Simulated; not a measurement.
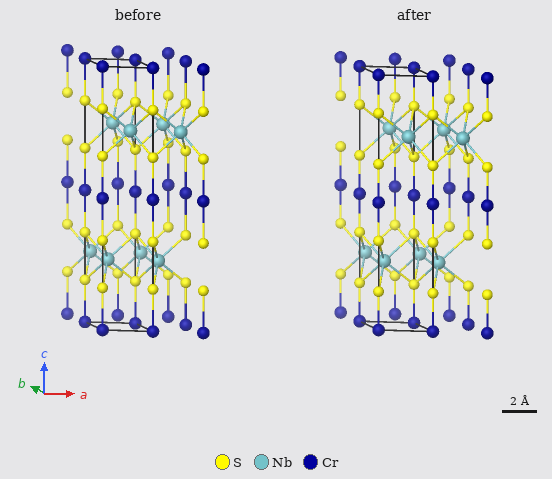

The structure of a crystal of NbCrS2 (a generated structure, set up in P6_3/mmc) before (left) and after (right) a relaxation, at one scale.

A ball-and-stick model of the cell of the calculation, repeated 2 × 2 × 1 with one cell outlined, seen slightly off an axis.

Theory: DFT, PAW plane waves, r2SCAN.

Input
```yaml
crystal:
  lattice:
    - [3.09794607, 0.0, 0.0]
    - [-1.54897353, 2.68290187, 0.0]
    - [0.0, 0.0, 16.188726]
  atoms:
    - { symbol: S, position: [0.0, 0.0, 0.16] }
    - { symbol: S, position: [0.0, 0.0, 0.66] }
    - { symbol: S, position: [0.0, 0.0, 0.34] }
    - { symbol: S, position: [0.0, 0.0, 0.84] }
    - { symbol: Nb, position: [0.3333, 0.6667, 0.25] }
    - { symbol: Nb, position: [0.6666, 0.3333, 0.75] }
    - { symbol: Cr, position: [0.0, 0.0, 0.0], spin: 3.7 }
    - { symbol: Cr, position: [0.0, 0.0, 0.5], spin: 3.7 }
kpoints:
  mp_grid: { grid: [7, 7, 2], shift: [0, 0, 0] }
magnetization:
  spin_polarized: true
scf:
  occupations: { method: gaussian, width: 0.0306 }
hamiltonian:
  pseudopotentials: { kind: paw }
  xc: r2scan
basis:
  ecutwfc: 500
output:
  forces: true
  stress: true
  eigenvalues: true
relax:
  max_steps: 40
  cell: {}
```

Run as
```bash
dft run input.yaml --threads 1 --pin off --max-ram 2560MiB --backend cpu --events-out ev --progress --plain --runs-dir out
```

What changed between the two?

The energy falls by 2.974 eV per cell of the calculation in 5 accepted moves (6 points after the start). Largest force component: 4.9 eV/Å at the start, 0.0014 eV/Å at the end. Pressure: 26.62 GPa at the start and 0.01 GPa at the end. At 1 point the geometry stayed and the basis and grid were re-selected for the new cell (energy shift of 6.8 meV per cell of the calculation at most each time). The largest moves relative to the cell, 0.15 Å, are those of S1, S2, S3 and S4. S1 goes along −c. Nb and Cr stay in place. The drawn cell changes as follows: a = b 3.098 → 3.343 Å (+7.9 %), c 16.189 → 15.673 Å (−3.2 %); the volume changes by +12.7 %. Some distances before and after: Nb5–Nb5 3.098 → 3.343 Å, S1–Cr7 2.590 → 2.361 Å, S1–Nb5 2.307 → 2.480 Å. The space group stays P6_3/mmc (No. 194).

Time and hardware: the run behind this (8 atoms in its input) took 10 min (wall time) on one thread of Intel Xeon Platinum 8488C (Sapphire Rapids). The host was shared, so the time is rough. The program was a development build.
